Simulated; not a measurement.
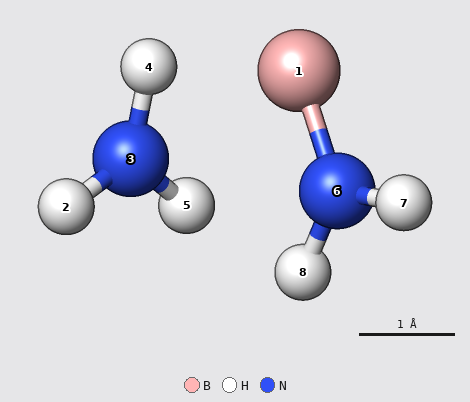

**Figure 1.** The structure as given in the input (ball-and-stick view, seen at a tilt; atoms are numbered from 1 in the order of the input). Bond lengths as drawn: B–N 1.38 Å and H–N 1.01 to 1.02 Å.

## Molecular dynamics of BN2H5 (part 1 of 5)

- system: BN2H5
- method: RKS B3LYP-D4/def2-SVP

It belongs to a series of runs on one base structure; here: dynamics from the highest image of the converged band. Figures and captions count atoms from 1; the log counts them from 0 in places.

**The input**
```yaml
crystal:
  periodic: [false, false, false]
  atoms:
    - { symbol: B, position_ang: [-0.642134, -1.183125, -0.256932] }
    - { symbol: H, position_ang: [1.561372, 0.695847, 0.977892] }
    - { symbol: "N", position_ang: [1.770954, 0.083289, 0.206173] }
    - { symbol: H, position_ang: [1.590521, -0.90783, 0.295613] }
    - { symbol: H, position_ang: [2.015378, 0.469748, -0.691776] }
    - { symbol: "N", position_ang: [-1.293174, -0.018056, -0.615891] }
    - { symbol: H, position_ang: [-2.274236, -0.035948, -0.88727] }
    - { symbol: H, position_ang: [-0.851781, 0.896077, -0.632414] }
basis:
  gaussian: { orbitals: def2-SVP }
hamiltonian:
  xc: b3lyp
  dispersion: d4
md:
  timestep: 0.5
  n_steps: 200
  ensemble: nve
  temperature: 100.0
  initial_velocities: maxwell_boltzmann
  seed: 9847
```

Run as:
```bash
dft run input.yaml --threads 1 --pin off --max-ram 2048MiB --backend cpu --events-out ev --progress --plain --runs-dir out
```

**The program's output**
```
Engine: dft, aarch64-unknown-linux-gnu
Functional definition: B3LYP
  parameter a0 = 0.2
  parameter ax = 0.72
  parameter ac = 0.81
  exchange = (1 - a0 - ax)*slater_x + ax*b88_x + a0*exact_x
  correlation = (1 - ac)*vwn_rpa_c + ac*lyp_c
759 factors; integrals over basis functions are off by at most 4.3e-4 eV
mean field evaluation 1: about -3723.0905 eV, gradient 7.1e1 eV
mean field evaluation 2: about -3703.6728 eV, gradient 1.1e2 eV
mean field evaluation 4: about -3733.0159 eV, gradient 4.5e0 eV
mean field evaluation 8: about -3733.0627 eV, gradient 4.0e-1 eV
mean field -3733.06303952 eV, -137.1875363413 hartree, gradient 6.0e-5 eV, S^2 0.000000; 0 other end points of the search recorded, 0 dependent functions left out
the calculation of the forces begins
reference -3733.06326412 eV, -137.1875445952 hartree; 12, 12 occupied and 55, 55 virtual orbitals, 759 factors
md step     0: t =     0.00 fs  T =   100.0 K  F+E_penalty+E_count = -3733.20975429 eV  E_kin = 0.077556 eV  conserved = -3733.13219829 eV  (24 SCF iters)
these checks for a lower state are left out or cut short: starts, cluster_reference, orbital_swaps, neighbouring_geometries, increment
759 factors; integrals over basis functions are off by at most 4.3e-4 eV
mean field evaluation 16: about -3733.0600 eV, gradient 6.7e-1 eV
mean field -3733.05960854 eV, -137.1874102551 hartree, gradient 1.0e-5 eV, S^2 0.000000; 0 other end points of the search recorded, 0 dependent functions left out
the calculation of the forces begins
reference -3733.05983332 eV, -137.1874185157 hartree; 12, 12 occupied and 55, 55 virtual orbitals, 759 factors
md step     1: t =     0.50 fs  T =    95.7 K  F+E_penalty+E_count = -3733.20626613 eV  E_kin = 0.074185 eV  conserved = -3733.13208106 eV  (27 SCF iters)
[... from here on the SCF iterations and repeated set-up lines of each step are left out, up to the last step ...]
md step     2: t =     1.00 fs  T =    84.7 K  F+E_penalty+E_count = -3733.19749504 eV  E_kin = 0.065678 eV  conserved = -3733.13181663 eV  (27 SCF iters)
md step     3: t =     1.50 fs  T =    72.2 K  F+E_penalty+E_count = -3733.18749431 eV  E_kin = 0.055963 eV  conserved = -3733.13153128 eV  (22 SCF iters)
md step     4: t =     2.00 fs  T =    63.6 K  F+E_penalty+E_count = -3733.18067044 eV  E_kin = 0.049315 eV  conserved = -3733.13135514 eV  (22 SCF iters)
md step     5: t =     2.50 fs  T =    62.4 K  F+E_penalty+E_count = -3733.17975498 eV  E_kin = 0.048390 eV  conserved = -3733.13136517 eV  (22 SCF iters)
md step     6: t =     3.00 fs  T =    68.4 K  F+E_penalty+E_count = -3733.18460088 eV  E_kin = 0.053049 eV  conserved = -3733.13155222 eV  (22 SCF iters)
md step     7: t =     3.50 fs  T =    78.0 K  F+E_penalty+E_count = -3733.19231761 eV  E_kin = 0.060490 eV  conserved = -3733.13182748 eV  (22 SCF iters)
md step     8: t =     4.00 fs  T =    85.9 K  F+E_penalty+E_count = -3733.19865087 eV  E_kin = 0.066588 eV  conserved = -3733.13206312 eV  (27 SCF iters)
md step     9: t =     4.50 fs  T =    87.5 K  F+E_penalty+E_count = -3733.19997641 eV  E_kin = 0.067829 eV  conserved = -3733.13214703 eV  (27 SCF iters)
md step    10: t =     5.00 fs  T =    81.2 K  F+E_penalty+E_count = -3733.19504517 eV  E_kin = 0.063014 eV  conserved = -3733.13203164 eV  (27 SCF iters)
md step    11: t =     5.50 fs  T =    69.6 K  F+E_penalty+E_count = -3733.18570415 eV  E_kin = 0.053942 eV  conserved = -3733.13176236 eV  (27 SCF iters)
md step    12: t =     6.00 fs  T =    57.6 K  F+E_penalty+E_count = -3733.17615964 eV  E_kin = 0.044691 eV  conserved = -3733.13146873 eV  (22 SCF iters)
md step    13: t =     6.50 fs  T =    51.1 K  F+E_penalty+E_count = -3733.17095823 eV  E_kin = 0.039653 eV  conserved = -3733.13130520 eV  (22 SCF iters)
md step    14: t =     7.00 fs  T =    53.2 K  F+E_penalty+E_count = -3733.17261988 eV  E_kin = 0.041258 eV  conserved = -3733.13136230 eV  (22 SCF iters)
md step    15: t =     7.50 fs  T =    62.7 K  F+E_penalty+E_count = -3733.18026325 eV  E_kin = 0.048654 eV  conserved = -3733.13160888 eV  (22 SCF iters)
md step    16: t =     8.00 fs  T =    75.0 K  F+E_penalty+E_count = -3733.19007770 eV  E_kin = 0.058164 eV  conserved = -3733.13191321 eV  (22 SCF iters)
md step    17: t =     8.50 fs  T =    84.1 K  F+E_penalty+E_count = -3733.19733197 eV  E_kin = 0.065208 eV  conserved = -3733.13212414 eV  (27 SCF iters)
md step    18: t =     9.00 fs  T =    85.8 K  F+E_penalty+E_count = -3733.19871084 eV  E_kin = 0.066562 eV  conserved = -3733.13214908 eV  (27 SCF iters)
md step    19: t =     9.50 fs  T =    79.7 K  F+E_penalty+E_count = -3733.19377835 eV  E_kin = 0.061791 eV  conserved = -3733.13198720 eV  (25 SCF iters)
md step    20: t =    10.00 fs  T =    68.7 K  F+E_penalty+E_count = -3733.18501799 eV  E_kin = 0.053299 eV  conserved = -3733.13171853 eV  (28 SCF iters)
md step    21: t =    10.50 fs  T =    58.2 K  F+E_penalty+E_count = -3733.17659264 eV  E_kin = 0.045127 eV  conserved = -3733.13146611 eV  (22 SCF iters)
md step    22: t =    11.00 fs  T =    53.0 K  F+E_penalty+E_count = -3733.17242038 eV  E_kin = 0.041076 eV  conserved = -3733.13134472 eV  (22 SCF iters)
md step    23: t =    11.50 fs  T =    55.4 K  F+E_penalty+E_count = -3733.17438227 eV  E_kin = 0.042971 eV  conserved = -3733.13141124 eV  (22 SCF iters)
md step    24: t =    12.00 fs  T =    64.2 K  F+E_penalty+E_count = -3733.18144058 eV  E_kin = 0.049803 eV  conserved = -3733.13163727 eV  (22 SCF iters)
md step    25: t =    12.50 fs  T =    75.0 K  F+E_penalty+E_count = -3733.19008669 eV  E_kin = 0.058167 eV  conserved = -3733.13191958 eV  (22 SCF iters)
md step    26: t =    13.00 fs  T =    82.3 K  F+E_penalty+E_count = -3733.19595347 eV  E_kin = 0.063829 eV  conserved = -3733.13212455 eV  (28 SCF iters)
md step    27: t =    13.50 fs  T =    82.2 K  F+E_penalty+E_count = -3733.19589417 eV  E_kin = 0.063746 eV  conserved = -3733.13214801 eV  (28 SCF iters)
md step    28: t =    14.00 fs  T =    74.3 K  F+E_penalty+E_count = -3733.18958868 eV  E_kin = 0.057621 eV  conserved = -3733.13196777 eV  (28 SCF iters)
md step    29: t =    14.50 fs  T =    62.1 K  F+E_penalty+E_count = -3733.17986020 eV  E_kin = 0.048195 eV  conserved = -3733.13166551 eV  (28 SCF iters)
md step    30: t =    15.00 fs  T =    51.6 K  F+E_penalty+E_count = -3733.17138810 eV  E_kin = 0.039992 eV  conserved = -3733.13139598 eV  (22 SCF iters)
md step    31: t =    15.50 fs  T =    47.7 K  F+E_penalty+E_count = -3733.16832808 eV  E_kin = 0.037025 eV  conserved = -3733.13130287 eV  (22 SCF iters)
md step    32: t =    16.00 fs  T =    52.5 K  F+E_penalty+E_count = -3733.17212325 eV  E_kin = 0.040693 eV  conserved = -3733.13143051 eV  (22 SCF iters)
md step    33: t =    16.50 fs  T =    63.3 K  F+E_penalty+E_count = -3733.18082224 eV  E_kin = 0.049123 eV  conserved = -3733.13169956 eV  (22 SCF iters)
md step    34: t =    17.00 fs  T =    75.2 K  F+E_penalty+E_count = -3733.19026934 eV  E_kin = 0.058305 eV  conserved = -3733.13196451 eV  (26 SCF iters)
md step    35: t =    17.50 fs  T =    82.8 K  F+E_penalty+E_count = -3733.19632874 eV  E_kin = 0.064229 eV  conserved = -3733.13209992 eV  (27 SCF iters)
md step    36: t =    18.00 fs  T =    83.5 K  F+E_penalty+E_count = -3733.19684265 eV  E_kin = 0.064787 eV  conserved = -3733.13205558 eV  (27 SCF iters)
md step    37: t =    18.50 fs  T =    78.1 K  F+E_penalty+E_count = -3733.19245134 eV  E_kin = 0.060588 eV  conserved = -3733.13186313 eV  (27 SCF iters)
md step    38: t =    19.00 fs  T =    70.3 K  F+E_penalty+E_count = -3733.18612465 eV  E_kin = 0.054512 eV  conserved = -3733.13161236 eV  (28 SCF iters)
md step    39: t =    19.50 fs  T =    64.9 K  F+E_penalty+E_count = -3733.18175939 eV  E_kin = 0.050346 eV  conserved = -3733.13141374 eV  (21 SCF iters)
md step    40: t =    20.00 fs  T =    65.9 K  F+E_penalty+E_count = -3733.18244340 eV  E_kin = 0.051088 eV  conserved = -3733.13135583 eV  (26 SCF iters)
md step    41: t =    20.50 fs  T =    74.3 K  F+E_penalty+E_count = -3733.18907013 eV  E_kin = 0.057602 eV  conserved = -3733.13146794 eV  (22 SCF iters)
md step    42: t =    21.00 fs  T =    87.9 K  F+E_penalty+E_count = -3733.19988893 eV  E_kin = 0.068185 eV  conserved = -3733.13170381 eV  (22 SCF iters)
md step    43: t =    21.50 fs  T =   102.2 K  F+E_penalty+E_count = -3733.21123520 eV  E_kin = 0.079278 eV  conserved = -3733.13195743 eV  (27 SCF iters)
md step    44: t =    22.00 fs  T =   112.3 K  F+E_penalty+E_count = -3733.21918497 eV  E_kin = 0.087077 eV  conserved = -3733.13210752 eV  (27 SCF iters)
md step    45: t =    22.50 fs  T =   115.2 K  F+E_penalty+E_count = -3733.22143278 eV  E_kin = 0.089358 eV  conserved = -3733.13207456 eV  (26 SCF iters)
md step    46: t =    23.00 fs  T =   111.7 K  F+E_penalty+E_count = -3733.21850327 eV  E_kin = 0.086636 eV  conserved = -3733.13186693 eV  (26 SCF iters)
md step    47: t =    23.50 fs  T =   105.7 K  F+E_penalty+E_count = -3733.21359867 eV  E_kin = 0.082011 eV  conserved = -3733.13158816 eV  (26 SCF iters)
md step    48: t =    24.00 fs  T =   102.7 K  F+E_penalty+E_count = -3733.21100258 eV  E_kin = 0.079616 eV  conserved = -3733.13138662 eV  (25 SCF iters)
md step    49: t =    24.50 fs  T =   106.3 K  F+E_penalty+E_count = -3733.21382384 eV  E_kin = 0.082456 eV  conserved = -3733.13136759 eV  (26 SCF iters)
md step    50: t =    25.00 fs  T =   117.2 K  F+E_penalty+E_count = -3733.22239758 eV  E_kin = 0.090868 eV  conserved = -3733.13152925 eV  (26 SCF iters)
md step    51: t =    25.50 fs  T =   132.2 K  F+E_penalty+E_count = -3733.23429054 eV  E_kin = 0.102517 eV  conserved = -3733.13177348 eV  (26 SCF iters)
md step    52: t =    26.00 fs  T =   146.7 K  F+E_penalty+E_count = -3733.24576654 eV  E_kin = 0.113791 eV  conserved = -3733.13197573 eV  (25 SCF iters)
md step    53: t =    26.50 fs  T =   156.8 K  F+E_penalty+E_count = -3733.25369128 eV  E_kin = 0.121638 eV  conserved = -3733.13205301 eV  (26 SCF iters)
md step    54: t =    27.00 fs  T =   161.0 K  F+E_penalty+E_count = -3733.25684326 eV  E_kin = 0.124853 eV  conserved = -3733.13199013 eV  (26 SCF iters)
md step    55: t =    27.50 fs  T =   160.4 K  F+E_penalty+E_count = -3733.25619023 eV  E_kin = 0.124361 eV  conserved = -3733.13182881 eV  (26 SCF iters)
md step    56: t =    28.00 fs  T =   158.1 K  F+E_penalty+E_count = -3733.25426032 eV  E_kin = 0.122618 eV  conserved = -3733.13164199 eV  (26 SCF iters)
md step    57: t =    28.50 fs  T =   157.9 K  F+E_penalty+E_count = -3733.25399881 eV  E_kin = 0.122492 eV  conserved = -3733.13150689 eV  (26 SCF iters)
md step    58: t =    29.00 fs  T =   162.5 K  F+E_penalty+E_count = -3733.25754648 eV  E_kin = 0.126066 eV  conserved = -3733.13148042 eV  (26 SCF iters)
md step    59: t =    29.50 fs  T =   172.5 K  F+E_penalty+E_count = -3733.26533981 eV  E_kin = 0.133760 eV  conserved = -3733.13157987 eV  (26 SCF iters)
md step    60: t =    30.00 fs  T =   185.8 K  F+E_penalty+E_count = -3733.27584172 eV  E_kin = 0.144068 eV  conserved = -3733.13177422 eV  (26 SCF iters)
md step    61: t =    30.50 fs  T =   198.6 K  F+E_penalty+E_count = -3733.28603312 eV  E_kin = 0.154041 eV  conserved = -3733.13199172 eV  (25 SCF iters)
md step    62: t =    31.00 fs  T =   206.8 K  F+E_penalty+E_count = -3733.29253910 eV  E_kin = 0.160395 eV  conserved = -3733.13214431 eV  (26 SCF iters, 3 dispersion substeps)
md step    63: t =    31.50 fs  T =   207.4 K  F+E_penalty+E_count = -3733.29299828 eV  E_kin = 0.160834 eV  conserved = -3733.13216394 eV  (26 SCF iters, 3 dispersion substeps)
md step    64: t =    32.00 fs  T =   199.9 K  F+E_penalty+E_count = -3733.28710650 eV  E_kin = 0.155068 eV  conserved = -3733.13203815 eV  (26 SCF iters, 3 dispersion substeps)
md step    65: t =    32.50 fs  T =   186.9 K  F+E_penalty+E_count = -3733.27679649 eV  E_kin = 0.144972 eV  conserved = -3733.13182451 eV  (26 SCF iters, 3 dispersion substeps)
md step    66: t =    33.00 fs  T =   172.4 K  F+E_penalty+E_count = -3733.26535036 eV  E_kin = 0.133723 eV  conserved = -3733.13162707 eV  (26 SCF iters, 3 dispersion substeps)
md step    67: t =    33.50 fs  T =   160.2 K  F+E_penalty+E_count = -3733.25581835 eV  E_kin = 0.124279 eV  conserved = -3733.13153926 eV  (26 SCF iters, 3 dispersion substeps)
md step    68: t =    34.00 fs  T =   152.2 K  F+E_penalty+E_count = -3733.24959879 eV  E_kin = 0.118009 eV  conserved = -3733.13158971 eV  (26 SCF iters, 3 dispersion substeps)
md step    69: t =    34.50 fs  T =   147.3 K  F+E_penalty+E_count = -3733.24598400 eV  E_kin = 0.114253 eV  conserved = -3733.13173116 eV  (26 SCF iters, 3 dispersion substeps)
md step    70: t =    35.00 fs  T =   143.1 K  F+E_penalty+E_count = -3733.24284774 eV  E_kin = 0.110970 eV  conserved = -3733.13187735 eV  (26 SCF iters, 3 dispersion substeps)
md step    71: t =    35.50 fs  T =   136.7 K  F+E_penalty+E_count = -3733.23794631 eV  E_kin = 0.105992 eV  conserved = -3733.13195397 eV  (26 SCF iters, 3 dispersion substeps)
md step    72: t =    36.00 fs  T =   126.5 K  F+E_penalty+E_count = -3733.23007531 eV  E_kin = 0.098147 eV  conserved = -3733.13192860 eV  (26 SCF iters, 3 dispersion substeps)
md step    73: t =    36.50 fs  T =   113.2 K  F+E_penalty+E_count = -3733.21960454 eV  E_kin = 0.087792 eV  conserved = -3733.13181260 eV  (26 SCF iters, 3 dispersion substeps)
md step    74: t =    37.00 fs  T =    98.9 K  F+E_penalty+E_count = -3733.20833040 eV  E_kin = 0.076683 eV  conserved = -3733.13164697 eV  (26 SCF iters, 3 dispersion substeps)
md step    75: t =    37.50 fs  T =    86.9 K  F+E_penalty+E_count = -3733.19884379 eV  E_kin = 0.067358 eV  conserved = -3733.13148554 eV  (21 SCF iters, 3 dispersion substeps)
md step    76: t =    38.00 fs  T =    80.3 K  F+E_penalty+E_count = -3733.19367831 eV  E_kin = 0.062298 eV  conserved = -3733.13137983 eV  (21 SCF iters, 3 dispersion substeps)
md step    77: t =    38.50 fs  T =    81.4 K  F+E_penalty+E_count = -3733.19448888 eV  E_kin = 0.063123 eV  conserved = -3733.13136615 eV  (21 SCF iters, 3 dispersion substeps)
md step    78: t =    39.00 fs  T =    90.3 K  F+E_penalty+E_count = -3733.20147823 eV  E_kin = 0.070024 eV  conserved = -3733.13145459 eV  (21 SCF iters, 3 dispersion substeps)
md step    79: t =    39.50 fs  T =   105.2 K  F+E_penalty+E_count = -3733.21324681 eV  E_kin = 0.081624 eV  conserved = -3733.13162325 eV  (21 SCF iters, 3 dispersion substeps)
md step    80: t =    40.00 fs  T =   122.9 K  F+E_penalty+E_count = -3733.22715844 eV  E_kin = 0.095339 eV  conserved = -3733.13181967 eV  (27 SCF iters, 3 dispersion substeps)
md step    81: t =    40.50 fs  T =   139.5 K  F+E_penalty+E_count = -3733.24018374 eV  E_kin = 0.108210 eV  conserved = -3733.13197351 eV  (27 SCF iters, 3 dispersion substeps)
md step    82: t =    41.00 fs  T =   152.1 K  F+E_penalty+E_count = -3733.25000310 eV  E_kin = 0.117981 eV  conserved = -3733.13202205 eV  (25 SCF iters, 3 dispersion substeps)
md step    83: t =    41.50 fs  T =   159.9 K  F+E_penalty+E_count = -3733.25596176 eV  E_kin = 0.124019 eV  conserved = -3733.13194273 eV  (26 SCF iters, 3 dispersion substeps)
md step    84: t =    42.00 fs  T =   164.5 K  F+E_penalty+E_count = -3733.25937973 eV  E_kin = 0.127604 eV  conserved = -3733.13177602 eV  (26 SCF iters, 3 dispersion substeps)
md step    85: t =    42.50 fs  T =   169.3 K  F+E_penalty+E_count = -3733.26289297 eV  E_kin = 0.131277 eV  conserved = -3733.13161564 eV  (26 SCF iters, 3 dispersion substeps)
md step    86: t =    43.00 fs  T =   177.2 K  F+E_penalty+E_count = -3733.26900559 eV  E_kin = 0.137447 eV  conserved = -3733.13155872 eV  (26 SCF iters, 3 dispersion substeps)
md step    87: t =    43.50 fs  T =   189.5 K  F+E_penalty+E_count = -3733.27861349 eV  E_kin = 0.146969 eV  conserved = -3733.13164444 eV  (26 SCF iters, 3 dispersion substeps)
md step    88: t =    44.00 fs  T =   204.5 K  F+E_penalty+E_count = -3733.29040833 eV  E_kin = 0.158579 eV  conserved = -3733.13182915 eV  (26 SCF iters, 3 dispersion substeps)
md step    89: t =    44.50 fs  T =   218.6 K  F+E_penalty+E_count = -3733.30152893 eV  E_kin = 0.169511 eV  conserved = -3733.13201784 eV  (26 SCF iters, 3 dispersion substeps)
md step    90: t =    45.00 fs  T =   228.1 K  F+E_penalty+E_count = -3733.30900278 eV  E_kin = 0.176880 eV  conserved = -3733.13212279 eV  (26 SCF iters, 3 dispersion substeps)
md step    91: t =    45.50 fs  T =   230.8 K  F+E_penalty+E_count = -3733.31110627 eV  E_kin = 0.179001 eV  conserved = -3733.13210511 eV  (26 SCF iters, 3 dispersion substeps)
md step    92: t =    46.00 fs  T =   227.0 K  F+E_penalty+E_count = -3733.30799866 eV  E_kin = 0.176018 eV  conserved = -3733.13198105 eV  (26 SCF iters, 3 dispersion substeps)
md step    93: t =    46.50 fs  T =   218.8 K  F+E_penalty+E_count = -3733.30150061 eV  E_kin = 0.169696 eV  conserved = -3733.13180420 eV  (26 SCF iters, 3 dispersion substeps)
md step    94: t =    47.00 fs  T =   209.7 K  F+E_penalty+E_count = -3733.29427156 eV  E_kin = 0.162631 eV  conserved = -3733.13164067 eV  (26 SCF iters, 3 dispersion substeps)
md step    95: t =    47.50 fs  T =   202.7 K  F+E_penalty+E_count = -3733.28877287 eV  E_kin = 0.157226 eV  conserved = -3733.13154710 eV  (26 SCF iters, 3 dispersion substeps)
md step    96: t =    48.00 fs  T =   199.6 K  F+E_penalty+E_count = -3733.28637318 eV  E_kin = 0.154818 eV  conserved = -3733.13155504 eV  (26 SCF iters, 3 dispersion substeps)
md step    97: t =    48.50 fs  T =   200.1 K  F+E_penalty+E_count = -3733.28685715 eV  E_kin = 0.155195 eV  conserved = -3733.13166210 eV  (26 SCF iters, 3 dispersion substeps)
md step    98: t =    49.00 fs  T =   202.0 K  F+E_penalty+E_count = -3733.28848302 eV  E_kin = 0.156653 eV  conserved = -3733.13183017 eV  (26 SCF iters, 3 dispersion substeps)
md step    99: t =    49.50 fs  T =   201.9 K  F+E_penalty+E_count = -3733.28861256 eV  E_kin = 0.156621 eV  conserved = -3733.13199119 eV  (26 SCF iters, 3 dispersion substeps)
md step   100: t =    50.00 fs  T =   196.9 K  F+E_penalty+E_count = -3733.28480071 eV  E_kin = 0.152736 eV  conserved = -3733.13206502 eV  (26 SCF iters, 3 dispersion substeps)
md step   101: t =    50.50 fs  T =   185.7 K  F+E_penalty+E_count = -3733.27603533 eV  E_kin = 0.144041 eV  conserved = -3733.13199451 eV  (26 SCF iters, 3 dispersion substeps)
md step   102: t =    51.00 fs  T =   169.9 K  F+E_penalty+E_count = -3733.26356830 eV  E_kin = 0.131779 eV  conserved = -3733.13178950 eV  (25 SCF iters, 3 dispersion substeps)
md step   103: t =    51.50 fs  T =   153.6 K  F+E_penalty+E_count = -3733.25069005 eV  E_kin = 0.119144 eV  conserved = -3733.13154625 eV  (26 SCF iters, 3 dispersion substeps)
md step   104: t =    52.00 fs  T =   141.6 K  F+E_penalty+E_count = -3733.24121328 eV  E_kin = 0.109809 eV  conserved = -3733.13140443 eV  (28 SCF iters, 3 dispersion substeps)
md step   105: t =    52.50 fs  T =   136.5 K  F+E_penalty+E_count = -3733.23735307 eV  E_kin = 0.105900 eV  conserved = -3733.13145326 eV  (22 SCF iters, 3 dispersion substeps)
md step   106: t =    53.00 fs  T =   137.6 K  F+E_penalty+E_count = -3733.23839249 eV  E_kin = 0.106730 eV  conserved = -3733.13166294 eV  (28 SCF iters, 3 dispersion substeps)
md step   107: t =    53.50 fs  T =   140.8 K  F+E_penalty+E_count = -3733.24112715 eV  E_kin = 0.109220 eV  conserved = -3733.13190720 eV  (28 SCF iters, 3 dispersion substeps)
md step   108: t =    54.00 fs  T =   141.5 K  F+E_penalty+E_count = -3733.24176290 eV  E_kin = 0.109709 eV  conserved = -3733.13205389 eV  (26 SCF iters, 3 dispersion substeps)
md step   109: t =    54.50 fs  T =   136.6 K  F+E_penalty+E_count = -3733.23794479 eV  E_kin = 0.105904 eV  conserved = -3733.13204125 eV  (26 SCF iters, 3 dispersion substeps)
```

The B3LYP-D4/def2-SVP dynamics run behind this (8 atoms in its input) took 5.1 min on one thread of Arm Neoverse V1, with a peak memory of 0.1 GiB. The host was shared, so the time is rough. The program was a development build.
